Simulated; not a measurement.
# Simulated STM of Rh(110)-(1x2)-O, top site, part 3 of 3

What would an STM show on Rh(110)-(1x2)-O, top site at several biases?

Plane-wave DFT, PBE-D3(BJ), built-in PAW (the session's first sound run).

So far, work function, upper face (eV): step 2 (relaxing the slab) 6.25; step 3 (band densities for the images) 6.25.

**4. Another functional: hamiltonian.xc = "rpbe"**

This step: plane-wave DFT, RPBE, built-in PAW; Tersoff-Hamann images, but for the change named below.

The geometry is kept and the functional is RPBE; other changes against the main runs: but for the change named below files and no dispersion term, which doesn't act on the electrons.

Contents of input.yaml:

```yaml
crystal:
  lattice:
    - [7.6, 0.0, 0.0]
    - [0.0, 2.6870057685, 0.0]
    - [0.0, 0.0, 24.4952036547]
  atoms:
    - { symbol: Rh, position: [0.0, 0.0, 0.3470067087] }
    - { symbol: Rh, position: [0.5, 0.0, 0.3470067087] }
    - { symbol: Rh, position: [0.25, 0.5, 0.4018542986] }
    - { symbol: Rh, position: [0.75, 0.5, 0.4018542986] }
    - { symbol: Rh, position: [0.0, 0.0, 0.4547721294] }
    - { symbol: Rh, position: [0.5, 0.0, 0.455855535] }
    - { symbol: Rh, position: [0.2433544947, 0.5, 0.5140803036] }
    - { symbol: Rh, position: [0.7566455053, 0.5, 0.5140803036] }
    - { symbol: Rh, position: [0.0, 0.0, 0.5676082604] }
    - { symbol: Rh, position: [0.5, 0.0, 0.5611071455] }
    - { symbol: O, position: [0.0, 0.0, 0.637698559] }
kpoints:
  mp_grid: { grid: [8, 22, 1] }
hamiltonian:
  xc: rpbe
scf:
  occupations: { method: fermi_dirac, width: 0.05 }
  convergence: { dr2_threshold: 1.0e-09 }
  n_extra_bands: 23
efield:
  axis: 3
  dipole_correction: true
  ramp_position: 0.97
  ramp_width: 0.06
output:
  band_densities: [{ e_range: [-0.7, 0] }, { e_range: [0, 0.7] }]
  write_potential: true
  write_density: true
  volumetric_format: npy
```

Run with:

```console
$ dft run input.yaml --threads 4 --pin off --max-ram 6144MiB --backend cpu --events-out ev --progress --plain --runs-dir out
```

Numbers of over 12 decimals in the logs are rounded to 6 here.

Log:

```text
[...]
Crystal: 11 atoms, lattice volume = 500.223 Å³
Basis set: ecut = 420 eV, 9853 PW (Γ)
Bands: 111, of which v1, the nominal top of the filled ones, is band 88 counted from 1 (87 counted from 0)
Symmetry: 4 space group operations
[...]
k-points: 60 of 176
[...]
SCF iter   1: F=—  HF=-64665.979470 eV  |F-HF|=—  |Δ(HF+E_count)|=         —  Δρ=1.41e-2  dr2=4.87e0  ethr=1.77e-3  p=-0.167 e·Å  D=-6.04e-2 V/Å  ΔV_dip=1.48 eV  dr2_dipole=9.71e-1  V_vac-E_F(+/−)=5.88/4.40 eV  ⟨swp⟩=7.9  Hψ=29193  notcnv=0  defer=270
[...]
SCF iter  13: F=-64665.887071 eV  HF=-64665.887071 eV  |F-HF|=2.20e-9  |Δ(HF+E_count)|=   1.74e-8  Δρ=1.82e-7  dr2=2.07e-10  ethr=1.00e-12  p=-0.185 e·Å  D=-6.70e-2 V/Å  ΔV_dip=1.64 eV  dr2_dipole=2.71e-13  V_vac-E_F(+/−)=6.10/4.46 eV  ⟨swp⟩=16.8  Hψ=24036  notcnv=0
SCF 1 converged in 13 iterations: F = -64665.887071 eV  dr2 = 2.07e-10
[...]
SCF converged after 13 iterations
Free energy (F): -64665.887071 eV
[...]
Internal energy: -64665.721389 eV  (E = F + TS)
E sigma→0 (E₀):  -64665.804230 eV
Entropy (-TS):   -0.165682 eV (-15.062 meV/atom)
Fermi energy:    2.519295 eV
Dipole field:    D = -0.066999 V/Å  (p = -0.185213 e·Å, saw-weighted, corrected)
Work function:   Φ+ = 6.1027 eV   Φ− = 4.4615 eV
[...]
--- Band table (eV; the first three rows and the last of 60) ---
  k-point 0: bands = [... 84 lower, 1.8586, 2.2692, 2.3127, 2.5216, 2.5396, 2.7364, 2.7614, 2.8711, ... 19 higher]
  k-point 1: bands = [... 84 lower, 1.9321, 2.2275, 2.2872, 2.4092, 2.4530, 2.5773, 2.7065, 2.8543, ... 19 higher]
  k-point 2: bands = [... 84 lower, 2.0128, 2.0398, 2.2051, 2.2353, 2.2970, 2.3626, 2.5949, 2.6210, ... 19 higher]
  k-point 59: bands = [... 84 lower, 2.5024, 2.6349, 2.8426, 2.9347, 3.1867, 3.1872, 3.2951, 3.3176, ... 19 higher]
--- Band densities, each state counted as filled ---
  window                                       electrons  max residual (eV)  cut levels
  e_range: [-0.7, 0]                           12.102273             4.0e-6           0
  e_range: [0, 0.7]                            13.363636             4.2e-4           0
```

Elapsed: 1.7 min, on 4 threads of AMD EPYC 7B13 (Zen 3), shared host; peak memory 3.7 GiB.

Numbers from this step:

```yaml
energy_at_zero_smearing: -64665.8042 eV
work_function_upper_face: 6.103 eV
work_function_lower_face: 4.461 eV
dipole_along_the_normal: -0.1852 e·Å
decay_constant_at_minus_0p7_v: 1.451 Å⁻¹
decay_constant_at_plus_0p7_v: 1.384 Å⁻¹
step_between_the_vacuum_levels: 1.641 eV
```

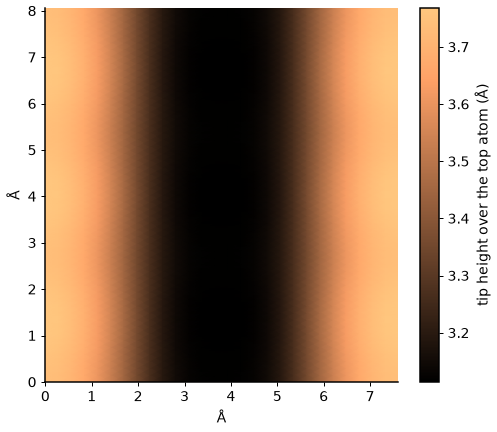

Tip height over the top atom over a1 and a2. Constant current at the density 6.819e-07 e/Å^3, sample bias -0.7 V. The cell is repeated, with its origin at the lower left corner.

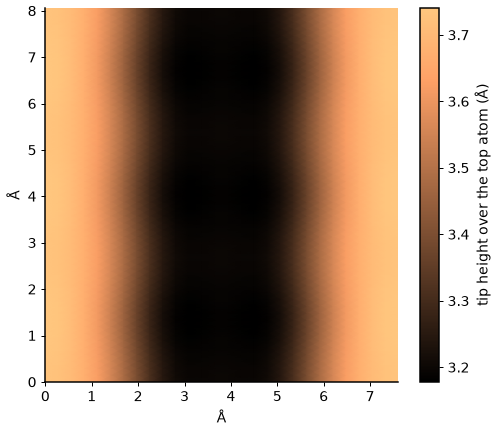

Tip height over the top atom over a1 and a2. Constant current at the density 1.229e-06 e/Å^3, sample bias +0.7 V. The cell is repeated, with its origin at the lower left corner.

The work function comes to 6.10 eV, -0.14 eV from the first level.

**5. Another functional: hamiltonian.xc = "r2scan"**

This step: plane-wave DFT, r2SCAN, built-in PAW; Tersoff-Hamann images, but for the change named below.

The geometry is kept and the functional is r2SCAN; other changes against the main runs: but for the change named below files, cutoff 420 → 500 and no dispersion term, which doesn't act on the electrons.

Edit input.yaml of step 4 so:

```diff
@@ -20,3 +20,3 @@
 hamiltonian:
-  xc: rpbe
+  xc: r2scan
 scf:
```

Log:

```text
[...]
Crystal: 11 atoms, lattice volume = 500.223 Å³
Basis set: ecut = 500 eV, 12583 PW (Γ), exchange–correlation on 240×80×720 points (64 copies of the dense FFT grid, shifted against one another)
Bands: 111, of which v1, the nominal top of the filled ones, is band 88 counted from 1 (87 counted from 0)
Symmetry: 4 space group operations
[...]
k-points: 60 of 176
[...]
SCF iter   1: F=—  HF=-64712.743350 eV  |F-HF|=—  |Δ(HF+E_count)|=         —  Δρ=1.43e-2  dr2=4.27e0  dr2_τ=1.99e-1  ethr=1.77e-3  p=-0.167 e·Å  D=-6.04e-2 V/Å  ΔV_dip=1.48 eV  dr2_dipole=7.09e-1  V_vac-E_F(+/−)=6.15/4.67 eV  ⟨swp⟩=7.9  Hψ=29476  notcnv=0  defer=276
[...]
SCF iter  18: F=-64712.772038 eV  HF=-64712.772038 eV  |F-HF|=3.35e-10  |Δ(HF+E_count)|=  2.55e-10  Δρ=1.11e-7  dr2=1.88e-10  dr2_τ=4.85e-12  ethr=1.00e-12  p=-0.200 e·Å  D=-7.22e-2 V/Å  ΔV_dip=1.77 eV  dr2_dipole=1.23e-13  V_vac-E_F(+/−)=6.39/4.62 eV  ⟨swp⟩=5.3  Hψ=9993  notcnv=0
SCF 1 converged in 18 iterations: F = -64712.772038 eV  dr2 = 1.88e-10
[...]
SCF converged after 18 iterations
an eigenvalue changed by more than its tolerance at an iteration that met the thresholds in force, so the SCF went on 2 times, its first undamped step at iteration 14: the last check found none over its tolerance
Free energy (F): -64712.772038 eV
[...]
Internal energy: -64712.615191 eV  (E = F + TS)
E sigma→0 (E₀):  -64712.693614 eV
Entropy (-TS):   -0.156847 eV (-14.259 meV/atom)
Fermi energy:    2.273532 eV
Dipole field:    D = -0.072204 V/Å  (p = -0.199601 e·Å, saw-weighted, corrected)
Work function:   Φ+ = 6.3880 eV   Φ− = 4.6194 eV
[...]
--- Band table (eV; the first three rows and the last of 60) ---
  k-point 0: bands = [... 84 lower, 1.5981, 2.0251, 2.0267, 2.2450, 2.3106, 2.4932, 2.5502, 2.6104, ... 19 higher]
  k-point 1: bands = [... 84 lower, 1.6737, 1.9768, 2.0032, 2.1439, 2.2165, 2.3429, 2.4709, 2.6011, ... 19 higher]
  k-point 2: bands = [... 84 lower, 1.7536, 1.7711, 1.9513, 1.9687, 2.0320, 2.1208, 2.3444, 2.3808, ... 19 higher]
  k-point 59: bands = [... 84 lower, 2.2535, 2.3953, 2.6113, 2.7186, 2.9655, 2.9804, 3.0752, 3.1176, ... 19 higher]
--- Band densities, each state counted as filled ---
  window                                       electrons  max residual (eV)  cut levels
  e_range: [-0.7, 0]                           11.602273             4.0e-6           0
  e_range: [0, 0.7]                            12.602273             3.8e-4           0
```

Elapsed: 3.9 min, on 4 threads; peak memory 5.2 GiB.

Numbers from this step:

* energy at zero smearing: -64712.6936 eV
* work function, upper face: 6.388 eV
* work function, lower face: 4.619 eV
* dipole along the normal: -0.1996 e·Å
* decay constant at -0.7 V: 1.494 Å⁻¹
* decay constant at +0.7 V: 1.427 Å⁻¹
* step between the vacuum levels: 1.769 eV

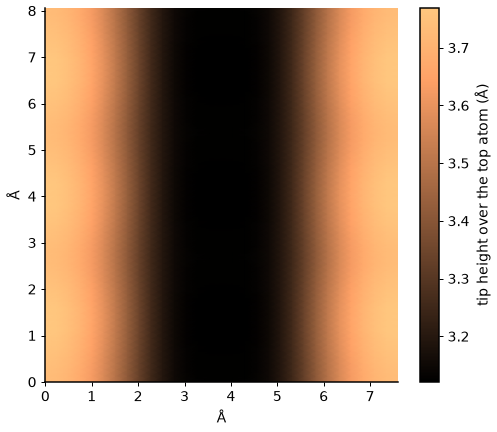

Tip height over the top atom over a1 and a2. Constant current at the density 4.049e-07 e/Å^3, sample bias -0.7 V. The cell is repeated, with its origin at the lower left corner.

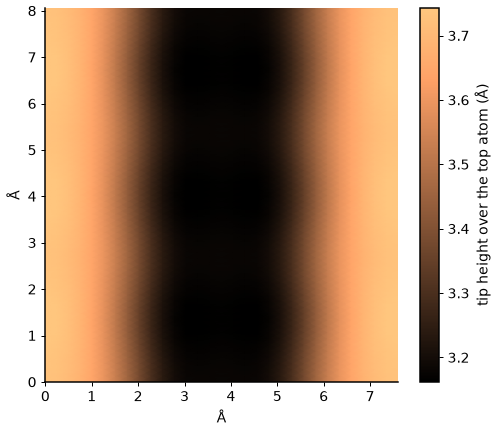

Tip height over the top atom over a1 and a2. Constant current at the density 7.296e-07 e/Å^3, sample bias +0.7 V. The cell is repeated, with its origin at the lower left corner.

The work function comes to 6.39 eV, +0.14 eV from the first level.

**6. Varying the input**

This step: plane-wave DFT, PBE-D3(BJ), built-in PAW; Tersoff-Hamann images.

A run with a changed input: it repeats the earlier run that gave the images with kpoints.mp_grid.grid from [8, 22, 1] to [2, 6, 1]; its output block differs too.

Edit input.yaml of step 5 so:

```diff
@@ -18,5 +18,6 @@
 kpoints:
-  mp_grid: { grid: [8, 22, 1] }
+  mp_grid: { grid: [2, 6, 1] }
 hamiltonian:
-  xc: r2scan
+  xc: pbe
+  dispersion: d3bj
 scf:
```

Log:

```text
[...]
Crystal: 11 atoms, lattice volume = 500.223 Å³
Basis set: ecut = 420 eV, 9853 PW (Γ)
Bands: 111, of which v1, the nominal top of the filled ones, is band 88 counted from 1 (87 counted from 0)
Symmetry: 4 space group operations
[...]
k-points: 8 of 12
[...]
SCF iter   1: F=—  HF=-64592.962426 eV  |F-HF|=—  |Δ(HF+E_count)|=         —  Δρ=1.55e-2  dr2=6.03e0  ethr=1.77e-3  p=-0.167 e·Å  D=-6.04e-2 V/Å  ΔV_dip=1.48 eV  dr2_dipole=1.22e0  V_vac-E_F(+/−)=5.95/4.47 eV  ⟨swp⟩=8.2  Hψ=3883  notcnv=0  defer=33
[...]
SCF iter  14: F=-64592.864009 eV  HF=-64592.864009 eV  |F-HF|=3.20e-10  |Δ(HF+E_count)|=   7.94e-9  Δρ=1.87e-7  dr2=3.03e-10  ethr=1.00e-12  p=-0.179 e·Å  D=-6.47e-2 V/Å  ΔV_dip=1.59 eV  dr2_dipole=1.34e-11  V_vac-E_F(+/−)=6.26/4.67 eV  ⟨swp⟩=16.2  Hψ=3230  notcnv=0
SCF 1 converged in 14 iterations: F = -64592.864009 eV  dr2 = 3.03e-10
[...]
SCF converged after 14 iterations
Free energy (F): -64592.864009 eV
[...]
Internal energy: -64592.668039 eV  (E = F + TS)
E sigma→0 (E₀):  -64592.766024 eV
Entropy (-TS):   -0.195971 eV (-17.816 meV/atom)
Fermi energy:    2.359087 eV
Dipole field:    D = -0.064723 V/Å  (p = -0.178919 e·Å, saw-weighted, corrected)
Work function:   Φ+ = 6.2556 eV   Φ− = 4.6702 eV
[...]
--- Band table (eV; the first three rows and the last of 8) ---
  k-point 0: bands = [... 84 lower, 1.7167, 2.1163, 2.1779, 2.3824, 2.3879, 2.5956, 2.6021, 2.7096, ... 19 higher]
  k-point 1: bands = [... 84 lower, 1.6667, 1.8046, 1.9492, 1.9493, 2.0379, 2.1702, 2.3515, 2.4371, ... 19 higher]
  k-point 2: bands = [... 84 lower, 2.0451, 2.1791, 2.2789, 2.2933, 2.3800, 2.6073, 2.6132, 2.6413, ... 19 higher]
  k-point 7: bands = [... 84 lower, 2.3489, 2.4910, 2.7026, 2.7882, 3.0586, 3.0586, 3.1669, 3.1780, ... 19 higher]
--- Band densities, each state counted as filled ---
  window                                       electrons  max residual (eV)  cut levels
  e_range: [-0.7, 0]                           13.000000             3.4e-6           0
  e_range: [0, 0.7]                            12.333333             3.7e-5           0
```

It took 12 s on 4 threads; peak memory 1.5 GiB.

| quantity | this run | earlier run | difference |
| --- | --- | --- | --- |
| work function, upper face (eV) | 6.256 | 6.246 | 0.0092 |
| work function, lower face (eV) | 4.670 | 4.642 | 0.028 |
| dipole along the normal (e·Å) | -0.1789 | -0.1811 | 0.0021 |
| decay constant at -0.7 V (Å⁻¹) | 1.467 | 1.466 | 0.0014 |
| corrugation at -0.7 V, setpoint from 3.5 Å (Å) | 0.6175 | 0.6615 | -0.044 |
| decay constant at +0.7 V (Å⁻¹) | 1.405 | 1.402 | 0.0032 |
| corrugation at +0.7 V, setpoint from 3.5 Å (Å) | 0.6653 | 0.5596 | 0.11 |

What moves beyond 0.01 in its unit (for the dipole 0.5 % and 5e-5 e·Å, for corrugations under 0.1 Å a tenth of their size): corrugation at +0.7 V, setpoint from 3.5 Å (+0.106 Å), corrugation at -0.7 V, setpoint from 3.5 Å (-0.044 Å), work function, lower face (+0.0281 eV) and dipole along the normal (+0.00214 e·Å).

The change shows in the results, which are not taken further.

**7. Varying the input**

Another changed input: it repeats the earlier run that gave the images with scf.occupations.width from 0.05 removed, scf.occupations.method from fermi_dirac to tetrahedron_uncorrected and scf.convergence.dr2_threshold from 1e-09 to 1e-11; its output block differs too.

Edit input.yaml of step 6 so:

```diff
@@ -18,3 +18,3 @@
 kpoints:
-  mp_grid: { grid: [2, 6, 1] }
+  mp_grid: { grid: [8, 22, 1] }
 hamiltonian:
@@ -23,4 +23,4 @@
 scf:
-  occupations: { method: fermi_dirac, width: 0.05 }
-  convergence: { dr2_threshold: 1.0e-09 }
+  occupations: { method: tetrahedron_uncorrected }
+  convergence: { dr2_threshold: 1.0e-11 }
   n_extra_bands: 23
```

Log:

```text
[...]
Crystal: 11 atoms, lattice volume = 500.223 Å³
Basis set: ecut = 420 eV, 9853 PW (Γ)
Bands: 111, of which v1, the nominal top of the filled ones, is band 88 counted from 1 (87 counted from 0)
Symmetry: 4 space group operations
[...]
k-points: 60 of 176
[...]
SCF iter   1: F=—  HF=-64592.964478 eV  |F-HF|=—  |Δ(HF+E_count)|=         —  Δρ=1.38e-2  dr2=4.68e0  ethr=1.77e-3  p=-0.167 e·Å  D=-6.04e-2 V/Å  ΔV_dip=1.48 eV  dr2_dipole=9.19e-1  V_vac-E_F(+/−)=5.93/4.45 eV  ⟨swp⟩=7.8  Hψ=27956  notcnv=0  defer=466
[...]
SCF iter  59: F=-64592.879269 eV  HF=-64592.879269 eV  |F-HF|=3.57e-10  |Δ(HF+E_count)|=  1.53e-10  Δρ=2.47e-8  dr2=6.50e-12  ethr=1.00e-12  p=-0.182 e·Å  D=-6.59e-2 V/Å  ΔV_dip=1.62 eV  dr2_dipole=8.38e-14  V_vac-E_F(+/−)=6.25/4.64 eV  ⟨swp⟩=10.3  Hψ=24316  notcnv=0
SCF 1 converged in 59 iterations: F = -64592.879269 eV  dr2 = 6.50e-12
[...]
SCF converged after 59 iterations
Stability not checked: this state was not tested for a lower state beside it, because the mixer in use, unlike msr1, does not test its closes by its own steps (another_mixer; see scf.mixing.algorithm and scf.lower_state_search)
Free energy (F): -64592.879269 eV
[...]
Internal energy: -64592.879175 eV  (E = F + TS)
E sigma→0 (E₀):  -64592.879269 eV
Entropy (-TS):   -0.000095 eV (-0.009 meV/atom)
Fermi energy:    2.375730 eV
Dipole field:    D = -0.065937 V/Å  (p = -0.182276 e·Å, saw-weighted, corrected)
Work function:   Φ+ = 6.2514 eV   Φ− = 4.6362 eV
[...]
--- Band table (eV; the first three rows and the last of 60) ---
  k-point 0: bands = [... 84 lower, 1.7174, 2.1231, 2.1810, 2.3867, 2.3970, 2.6037, 2.6156, 2.7223, ... 19 higher]
  k-point 1: bands = [... 84 lower, 1.7914, 2.0825, 2.1547, 2.2717, 2.3131, 2.4370, 2.5660, 2.7195, ... 19 higher]
  k-point 2: bands = [... 84 lower, 1.8730, 1.8990, 2.0621, 2.1006, 2.1572, 2.2245, 2.4560, 2.4786, ... 19 higher]
  k-point 59: bands = [... 84 lower, 2.3646, 2.4952, 2.7047, 2.7963, 3.0483, 3.0529, 3.1604, 3.1776, ... 19 higher]
--- Band densities, each state counted as filled ---
  window                                       electrons  max residual (eV)  cut levels
  e_range: [-0.7, 0]                           12.079545             4.7e-7           0
  e_range: [0, 0.7]                            13.272727             3.0e-6           0
```

It took 4.1 min on 4 threads; peak memory 3.7 GiB.

This step gave:

```yaml
work_function_upper_face: 6.251 eV
work_function_lower_face: 4.636 eV
dipole_along_the_normal: -0.1823 e·Å
decay_constant_at_minus_0p7_v: 1.465 Å⁻¹
decay_constant_at_plus_0p7_v: 1.402 Å⁻¹
step_between_the_vacuum_levels: 1.615 eV
```

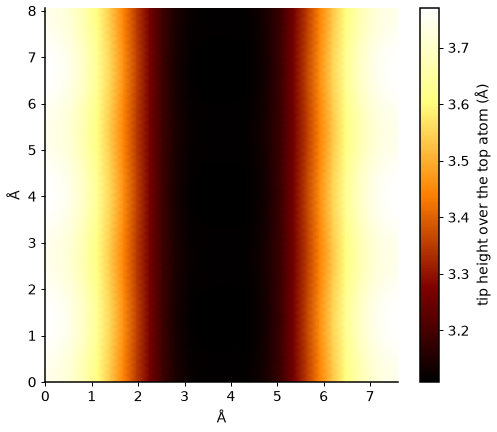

Tip height over the top atom over a1 and a2. Constant current at the density 5.924e-07 e/Å^3, sample bias -0.7 V. The cell is repeated, with its origin at the lower left corner.

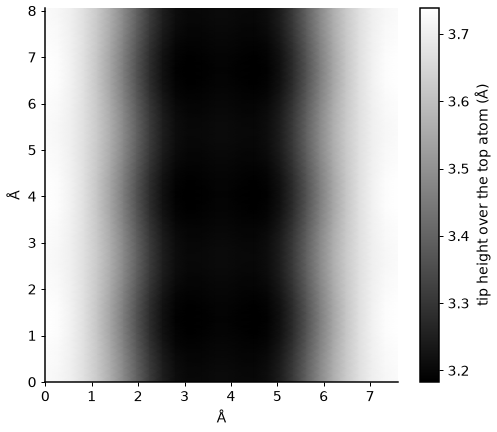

Tip height over the top atom over a1 and a2. Constant current at the density 1.034e-06 e/Å^3, sample bias +0.7 V. The cell is repeated, with its origin at the lower left corner.

| quantity | this run | earlier run | difference |
| --- | --- | --- | --- |
| work function, upper face (eV) | 6.251 | 6.246 | 0.0049 |
| work function, lower face (eV) | 4.636 | 4.642 | -0.0059 |
| dipole along the normal (e·Å) | -0.1823 | -0.1811 | -0.0012 |
| decay constant at -0.7 V (Å⁻¹) | 1.465 | 1.466 | -5.0e-4 |
| corrugation at -0.7 V, setpoint from 3.5 Å (Å) | 0.6632 | 0.6615 | 0.0017 |
| decay constant at +0.7 V (Å⁻¹) | 1.402 | 1.402 | -1.9e-6 |
| corrugation at +0.7 V, setpoint from 3.5 Å (Å) | 0.5565 | 0.5596 | -0.0031 |

What moves beyond 0.01 in its unit (for the dipole 0.5 % and 5e-5 e·Å, for corrugations under 0.1 Å a tenth of their size): dipole along the normal (-0.00122 e·Å).

**8. Results**

| Quantity | Value |
| --- | --- |
| work function | 6.25 eV |
| filled states, sample bias -0.2 V, setpoint the mean density at 3.5 Å | corrugation 0.66 Å, highest 1.3 Å off the nearest upper atom (O) |
| filled states, sample bias -0.7 V, setpoint the mean density at 3.5 Å | corrugation 0.66 Å, highest 1.3 Å off the nearest upper atom (O) |
| filled states, sample bias -1.5 V, setpoint the mean density at 3.5 Å | corrugation 0.62 Å, highest 1.3 Å off the nearest upper atom (O) |
| empty states, sample bias +0.2 V, setpoint the mean density at 3.5 Å | corrugation 0.68 Å, highest 1.3 Å off the nearest upper atom (O) |
| empty states, sample bias +0.7 V, setpoint the mean density at 3.5 Å | corrugation 0.56 Å, highest 1.3 Å off the nearest upper atom (O) |
| empty states, sample bias +1.5 V, setpoint the mean density at 3.5 Å | corrugation 0.46 Å, highest over O |

In words: The bright spots lie over a site between the upper atoms in the filled states and over a site between the upper atoms or, by bias and height, over O in the empty states, with corrugations from 0.46 to 0.68 Å. Between 3 and 5 Å the density falls as exp(−2κz) with κ from 1.32 to 1.48 Å⁻¹, so the current drops by a factor of 14 to 19 per ångström. The Tersoff-Hamann model takes an s-wave tip and leaves out forces between tip and sample. The in-plane cell was held at the value typed in, not relaxed. Spin-orbit coupling is left out, which matters for the bands of elements this heavy.

[Logs are printed without paths, hosts, clocks, repeated set-up lines and the standing remarks that a program may print on its own settings, such as how far it seeks lower states.]

[Hosts, paths, dates, database ids (printed as entryN), source tags and the programs' standing remarks are cut or masked in the printed files.]
